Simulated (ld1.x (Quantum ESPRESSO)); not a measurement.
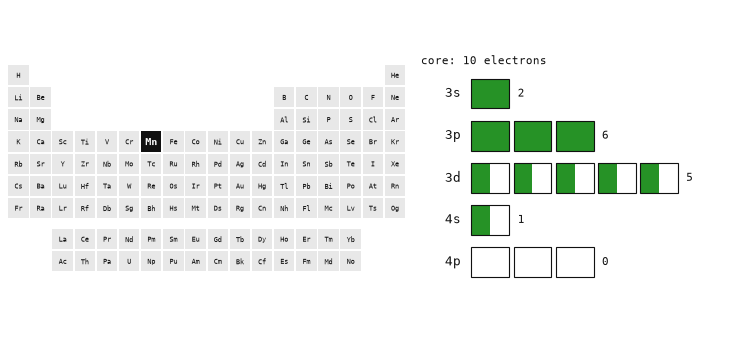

Left, the place of manganese in the periodic table; right, the valence shells of the reference configuration: a box for each of the 2l + 1 orbitals, shaded by the share of the shell that is filled, with the electron count at the right.

Pseudopotential generation: Mn (part 1 of 2)

- system: manganese (Mn, Z = 25), core [Ne], reference valence 3s2 3p6 3d5 4s1 4p0 (an ion of charge +1), valence charge 15.
- method: TM potential, PW91, scalar-relativistic, made with ld1.x (Quantum ESPRESSO) 7.5

Input file:
```
 &input
   title='Mn', zed=25., rel=1, dft='PW91', iswitch=3,
   config='[Ar] 3d5 4s1 4p0',
   nld=3, rlderiv=1.50, eminld=-9.0, emaxld=5.0, deld=0.04
 /
 &inputp
   pseudotype=2, tm=.true., lloc=0,
   nlcc=.true., new_core_ps=.true., rcore=0.85,
   file_pseudopw='Mn.UPF', file_wfcaegen='ae.wfc', file_wfcncgen='nc.wfc', file_beta='beta', file_chi='chi'
 /
3
3P  2  1   6.00   0.00  1.05  1.05  0.0
3D  3  2   5.00   0.00  1.05  1.05  0.0
3S  1  0   2.00   0.00  1.35  1.35  0.0
 &test
   configts(1)='3s2 3p6 3d5 4s1 4p0'
 /
```

Input of the test run:
```
 &input
   title='Mn', zed=25., rel=1, dft='PW91', iswitch=2,
   config='[Ar] 3d5 4s1 4p0'
 /
 &test
   file_pseudo='Mn.UPF', nconf=8,
   configts(1)='3s2 3p6 3d5 4s1 4p0',
   configts(2)='3s2 3p6 3d5 4s2 4p0',
   configts(3)='3s2 3p6 3d5 4s0 4p0',
   configts(4)='3s2 3p6 3d4 4s0 4p0',
   configts(5)='3s2 3p6 3d4 4s2 4p1',
   configts(6)='3s2 3p6 3d5 4s0 4p1',
   configts(7)='3s2 3p6 3d5 4s1.5 4p0',
   configts(8)='3s2 3p6 3d3 4s0 4p0'
 /
```

Hardware: 1 CPU thread, shared host.

Command:
```bash
ld1.x < Mn.in > Mn.out
```

The program's output:
```
     Program LD1 v.7.5
     --------------------------- All-electron run ----------------------------

     Mn
     scalar relativistic calculation

     atomic number is 25.00
     dft =PW91   lsd =0 sic =0 latt =0  beta=0.20 tr2=1.0E-14
     Exchange-correlation= PW91
                           (   1   4   2   2   0   0   0)
     mesh =1187 r(mesh) = 100.09544 a.u. xmin = -7.00 dx = 0.01250
     1 Ry =  13.60569312 eV, c = 137.03599908

     n l     nl                  e(Ry)          e(Ha)          e(eV)
     1 0     1S 1( 2.00)      -473.2898      -236.6449     -6439.4364
     2 0     2S 1( 2.00)       -55.2896       -27.6448      -752.2535
     2 1     2P 1( 6.00)       -46.9418       -23.4709      -638.6763
     3 0     3S 1( 2.00)        -6.9178        -3.4589       -94.1220
     3 1     3P 1( 6.00)        -4.6226        -2.3113       -62.8936
     3 2     3D 1( 5.00)        -1.1023        -0.5511       -14.9969
     4 0     4S 1( 1.00)        -0.8772        -0.4386       -11.9351
     4 1     4P 1( 0.00)        -0.5325        -0.2662        -7.2448

     final scf error:  3.7E-15 reached in  34 iterations

     Etot =   -2316.611700 Ry,   -1158.305850 Ha,  -31519.107878 eV

     Ekin =    2342.155459 Ry,    1171.077729 Ha,   31866.648419 eV
     Encl =   -5515.330705 Ry,   -2757.665353 Ha,  -75039.897045 eV
     Eh   =     960.705048 Ry,     480.352524 Ha,   13071.058060 eV
     Exc  =    -104.141502 Ry,     -52.070751 Ha,   -1416.917312 eV

     normalization and overlap integrals

     s(1S/1S) =  1.000000  <r> =   0.0609  <r2> =    0.0050  r(max) =   0.0400
     s(2S/2S) =  1.000000  <r> =   0.2794  <r2> =    0.0922  r(max) =   0.2331
     s(2P/2P) =  1.000000  <r> =   0.2471  <r2> =    0.0751  r(max) =   0.1885
     s(3S/3S) =  1.000000  <r> =   0.8519  <r2> =    0.8380  r(max) =   0.7361
     s(3P/3P) =  1.000000  <r> =   0.9045  <r2> =    0.9651  r(max) =   0.7547
     s(3D/3D) =  1.000000  <r> =   1.1858  <r2> =    1.8570  r(max) =   0.7642
     s(4S/4S) =  1.000000  <r> =   2.8048  <r2> =    9.0074  r(max) =   2.3836
     s(4P/4P) =  1.000000  <r> =   3.5582  <r2> =   14.5863  r(max) =   2.9480

     ------------------------ End of All-electron run ------------------------

     --------------------- Generating NC pseudopotential ---------------------

      Generating local pot.: lloc=0, matching radius rcloc =   1.3500

      Computing core charge for nlcc:

       r > 0.86 : true rho core
      Core charge pseudized with two Bessel functions
      Integrated core pseudo-charge :   1.43

      Wfc   3P  rcut= 1.058  Using Troullier-Martins method

      Wfc   3D  rcut= 1.058  Using Troullier-Martins method

     ------------------- End of pseudopotential generation -------------------

     --------------------------- All-electron run ----------------------------

     Mn
     scalar relativistic calculation

     atomic number is 25.00
     dft =PW91   lsd =0 sic =0 latt =0  beta=0.20 tr2=1.0E-14
     Exchange-correlation= PW91
                           (   1   4   2   2   0   0   0)
     mesh =1187 r(mesh) = 100.09544 a.u. xmin = -7.00 dx = 0.01250
     1 Ry =  13.60569312 eV, c = 137.03599908

     n l     nl                  e(Ry)          e(Ha)          e(eV)
     1 0     1S 1( 2.00)      -473.2898      -236.6449     -6439.4364
     2 0     2S 1( 2.00)       -55.2896       -27.6448      -752.2535
     2 1     2P 1( 6.00)       -46.9418       -23.4709      -638.6763
     3 0     3S 1( 2.00)        -6.9178        -3.4589       -94.1220
     3 1     3P 1( 6.00)        -4.6226        -2.3113       -62.8936
     3 2     3D 1( 5.00)        -1.1023        -0.5511       -14.9969
     4 0     4S 1( 1.00)        -0.8772        -0.4386       -11.9351
     4 1     4P 1( 0.00)        -0.5325        -0.2662        -7.2448

     final scf error:  3.7E-15 reached in  34 iterations

     Etot =   -2316.611700 Ry,   -1158.305850 Ha,  -31519.107878 eV

     Ekin =    2342.155459 Ry,    1171.077729 Ha,   31866.648419 eV
     Encl =   -5515.330705 Ry,   -2757.665353 Ha,  -75039.897045 eV
     Eh   =     960.705048 Ry,     480.352524 Ha,   13071.058060 eV
     Exc  =    -104.141502 Ry,     -52.070751 Ha,   -1416.917312 eV

     normalization and overlap integrals

     s(1S/1S) =  1.000000  <r> =   0.0609  <r2> =    0.0050  r(max) =   0.0400
     s(2S/2S) =  1.000000  <r> =   0.2794  <r2> =    0.0922  r(max) =   0.2331
     s(2P/2P) =  1.000000  <r> =   0.2471  <r2> =    0.0751  r(max) =   0.1885
     s(3S/3S) =  1.000000  <r> =   0.8519  <r2> =    0.8380  r(max) =   0.7361
     s(3P/3P) =  1.000000  <r> =   0.9045  <r2> =    0.9651  r(max) =   0.7547
     s(3D/3D) =  1.000000  <r> =   1.1858  <r2> =    1.8570  r(max) =   0.7642
     s(4S/4S) =  1.000000  <r> =   2.8048  <r2> =    9.0074  r(max) =   2.3836
     s(4P/4P) =  1.000000  <r> =   3.5582  <r2> =   14.5863  r(max) =   2.9480

     ------------------------ End of All-electron run ------------------------

     Computing logarithmic derivative in   1.49167
     Computing logarithmic derivative in   1.49167
     Computing the partial wave expansion
       no projector for channel:   0
     R is outside the sphere for l=    1 j= 0.00
     R is outside the sphere for l=    2 j= 0.00

     ---------------------- Testing the pseudopotential ----------------------

     Mn
     scalar relativistic calculation

     atomic number is 25.00   valence charge is 15.00
     dft =PW91   lsd =0 sic =0 latt =0  beta=0.20 tr2=1.0E-14
     mesh =1187 r(mesh) = 100.09544 xmin = -7.00 dx = 0.01250

     n l     nl             e AE (Ry)        e PS (Ry)    De AE-PS (Ry)
     1 0     3S   1( 2.00)       -6.91784       -6.91784       -0.00000
     2 1     3P   1( 6.00)       -4.62259       -4.62265        0.00006
     3 2     3D   1( 5.00)       -1.10225       -1.10224       -0.00001
     2 0     4S   1( 1.00)       -0.87721       -0.94818        0.07097  !
     3 1     4P   1( 0.00)       -0.53248       -0.54529        0.01281  !

     eps = 4.1E-15  iter =153

     Etot =   -2316.611700 Ry,   -1158.305850 Ha,  -31519.107878 eV
     Etotps =  -209.957070 Ry,    -104.978535 Ha,   -2856.611469 eV

     Ekin =     106.316012 Ry,      53.158006 Ha,    1446.503032 eV
     Encl =    -420.930633 Ry,    -210.465317 Ha,   -5727.053022 eV
     Ehrt =     167.267775 Ry,      83.633888 Ha,    2275.794021 eV
     Ecxc =     -24.104548 Ry,     -12.052274 Ha,    -327.959079 eV
     (Ecc =      -0.906211 Ry,      -0.453105 Ha,     -12.329626 eV)
     Epseu=     -38.505677 Ry,     -19.252838 Ha,    -523.896420 eV

     ---------------------- End of pseudopotential test ----------------------
```

Output of the test run (extracts):
```
     ---------------------- Testing the pseudopotential ----------------------

     Mn
     scalar relativistic calculation

     atomic number is 25.00   valence charge is 15.00
     dft =PW91   lsd =0 sic =0 latt =0  beta=0.20 tr2=1.0E-14
     mesh =1187 r(mesh) = 100.09544 xmin = -7.00 dx = 0.01250

     n l     nl             e AE (Ry)        e PS (Ry)    De AE-PS (Ry)
     1 0     3S   1( 2.00)       -6.91784       -6.91784       -0.00000
     2 1     3P   1( 6.00)       -4.62259       -4.62265        0.00006
     3 2     3D   1( 5.00)       -1.10225       -1.10224       -0.00001
     2 0     4S   1( 1.00)       -0.87721       -0.94818        0.07097  !
     3 1     4P   1( 0.00)       -0.53248       -0.54529        0.01281  !

     eps = 5.1E-15  iter = 47

     Etot =   -2316.611700 Ry,   -1158.305850 Ha,  -31519.107878 eV
     Etotps =  -209.957070 Ry,    -104.978535 Ha,   -2856.611469 eV

     Ekin =     106.316012 Ry,      53.158006 Ha,    1446.503032 eV
     Encl =    -420.930633 Ry,    -210.465317 Ha,   -5727.053022 eV
     Ehrt =     167.267775 Ry,      83.633888 Ha,    2275.794021 eV
     Ecxc =     -24.104548 Ry,     -12.052274 Ha,    -327.959079 eV
     (Ecc =      -0.906211 Ry,      -0.453105 Ha,     -12.329626 eV)
     Epseu=     -38.505677 Ry,     -19.252838 Ha,    -523.896420 eV

     ---------------------- End of pseudopotential test ----------------------

     ---------------------- Testing the pseudopotential ----------------------

     Mn
     scalar relativistic calculation

     atomic number is 25.00   valence charge is 15.00
     dft =PW91   lsd =0 sic =0 latt =0  beta=0.20 tr2=1.0E-14
     mesh =1187 r(mesh) = 100.09544 xmin = -7.00 dx = 0.01250

     n l     nl             e AE (Ry)        e PS (Ry)    De AE-PS (Ry)
     1 0     3S   1( 2.00)       -6.31199       -6.26969       -0.04230  !
     2 1     3P   1( 6.00)       -4.01581       -3.97459       -0.04122  !
     3 2     3D   1( 5.00)       -0.50295       -0.46381       -0.03914  !
     2 0     4S   1( 2.00)       -0.37921       -0.40371        0.02450  !
     3 1     4P   1( 0.00)       -0.10416       -0.08886       -0.01530  !

     eps = 4.6E-13  iter =201

     Etot =   -2317.234584 Ry,   -1158.617292 Ha,  -31527.582639 eV
     Etotps =  -210.626190 Ry,    -105.313095 Ha,   -2865.715301 eV
     dEtot_ae =      -0.622883 Ry
     dEtot_ps =      -0.669119 Ry,   Delta E=       0.046236 Ry

     Ekin =     105.685071 Ry,      52.842536 Ha,    1437.918644 eV
     Encl =    -430.456791 Ry,    -215.228396 Ha,   -5856.663006 eV
     Ehrt =     176.543428 Ry,      88.271714 Ha,    2401.995705 eV
     Ecxc =     -24.539895 Ry,     -12.269948 Ha,    -333.882285 eV
     (Ecc =      -0.906211 Ry,      -0.453105 Ha,     -12.329626 eV)
     Epseu=     -37.858002 Ry,     -18.929001 Ha,    -515.084359 eV

     ---------------------- End of pseudopotential test ----------------------

     ---------------------- Testing the pseudopotential ----------------------

     Mn
     scalar relativistic calculation

     atomic number is 25.00   valence charge is 15.00
     dft =PW91   lsd =0 sic =0 latt =0  beta=0.20 tr2=1.0E-14
     mesh =1187 r(mesh) = 100.09544 xmin = -7.00 dx = 0.01250

     n l     nl             e AE (Ry)        e PS (Ry)    De AE-PS (Ry)
     1 0     3S   1( 2.00)       -7.62397       -7.67904        0.05507  !
     2 1     3P   1( 6.00)       -5.32879       -5.38207        0.05328  !
     3 2     3D   1( 5.00)       -1.79398       -1.84490        0.05092  !
     2 0     4S   1( 0.00)       -1.43524       -1.56088        0.12564  !
     3 1     4P   1( 0.00)       -1.03163       -1.08275        0.05112  !

     eps = 8.3E-15  iter =140

     Etot =   -2315.462088 Ry,   -1157.731044 Ha,  -31503.466614 eV
     Etotps =  -208.707253 Ry,    -104.353627 Ha,   -2839.606837 eV
     dEtot_ae =       1.149612 Ry
     dEtot_ps =       1.249817 Ry,   Delta E=      -0.100206 Ry

     Ekin =     107.009467 Ry,      53.504734 Ha,    1455.937969 eV
     Encl =    -409.733035 Ry,    -204.866517 Ha,   -5574.701936 eV
     Ehrt =     157.085884 Ry,      78.542942 Ha,    2137.262334 eV
     Ecxc =     -23.618694 Ry,     -11.809347 Ha,    -321.348703 eV
     (Ecc =      -0.906211 Ry,      -0.453105 Ha,     -12.329626 eV)
     Epseu=     -39.450875 Ry,     -19.725438 Ha,    -536.756502 eV

     ---------------------- End of pseudopotential test ----------------------

     ---------------------- Testing the pseudopotential ----------------------

     Mn
     scalar relativistic calculation

     atomic number is 25.00   valence charge is 15.00
     dft =PW91   lsd =0 sic =0 latt =0  beta=0.20 tr2=1.0E-14
     mesh =1187 r(mesh) = 100.09544 xmin = -7.00 dx = 0.01250

     n l     nl             e AE (Ry)        e PS (Ry)    De AE-PS (Ry)
     1 0     3S   1( 2.00)       -8.95774       -9.01830        0.06056  !
     2 1     3P   1( 6.00)       -6.64306       -6.69944        0.05638  !
     3 2     3D   1( 4.00)       -3.03658       -3.09075        0.05417  !
     2 0     4S   1( 0.00)       -2.23074       -2.41297        0.18222  !
     3 1     4P   1( 0.00)       -1.73847       -1.81683        0.07836  !

     eps = 4.8E-13  iter =201

     Etot =   -2313.064543 Ry,   -1156.532272 Ha,  -31470.846349 eV
     Etotps =  -206.256239 Ry,    -103.128120 Ha,   -2806.259094 eV
     dEtot_ae =       3.547157 Ry
     dEtot_ps =       3.700831 Ry,   Delta E=      -0.153674 Ry

     Ekin =     101.859214 Ry,      50.929607 Ha,    1385.865207 eV
     Encl =    -388.538361 Ry,    -194.269181 Ha,   -5286.333708 eV
     Ehrt =     140.562343 Ry,      70.281171 Ha,    1912.448101 eV
     Ecxc =     -22.386314 Ry,     -11.193157 Ha,    -304.581312 eV
     (Ecc =      -0.906211 Ry,      -0.453105 Ha,     -12.329626 eV)
     Epseu=     -37.753121 Ry,     -18.876561 Ha,    -513.657382 eV

     ---------------------- End of pseudopotential test ----------------------

     ---------------------- Testing the pseudopotential ----------------------

     Mn
     scalar relativistic calculation

     atomic number is 25.00   valence charge is 15.00
     dft =PW91   lsd =0 sic =0 latt =0  beta=0.20 tr2=1.0E-14
     mesh =1187 r(mesh) = 100.09544 xmin = -7.00 dx = 0.01250

     n l     nl             e AE (Ry)        e PS (Ry)    De AE-PS (Ry)
     1 0     3S   1( 2.00)       -6.84697       -6.77654       -0.07043  !
     2 1     3P   1( 6.00)       -4.53549       -4.46643       -0.06906  !
     3 2     3D   1( 4.00)       -0.96089       -0.89570       -0.06519  !
     2 0     4S   1( 2.00)       -0.53232       -0.57375        0.04143  !
     3 1     4P   1( 1.00)       -0.19527       -0.17820       -0.01707  !

     eps = 3.1E-15  iter = 55

     Etot =   -2316.658424 Ry,   -1158.329212 Ha,  -31519.743591 eV
     Etotps =  -210.084757 Ry,    -105.042379 Ha,   -2858.348739 eV
     dEtot_ae =      -0.046724 Ry
     dEtot_ps =      -0.127687 Ry,   Delta E=       0.080963 Ry

     Ekin =     101.756501 Ry,      50.878250 Ha,    1384.467723 eV
     Encl =    -421.878042 Ry,    -210.939021 Ha,   -5739.943175 eV
     Ehrt =     170.050307 Ry,      85.025154 Ha,    2313.652298 eV
     Ecxc =     -23.930281 Ry,     -11.965140 Ha,    -325.588054 eV
     (Ecc =      -0.906211 Ry,      -0.453105 Ha,     -12.329626 eV)
     Epseu=     -36.083243 Ry,     -18.041622 Ha,    -490.937532 eV

     ---------------------- End of pseudopotential test ----------------------
```

(Continued in part 2.) Outcome of the run: generated; the pseudo-atom misses its reference levels by up to 0.97 eV (4s, which has no pseudo-wave of its own).

The run behind this took 3.4 s of wall time on one thread (processor not recorded).
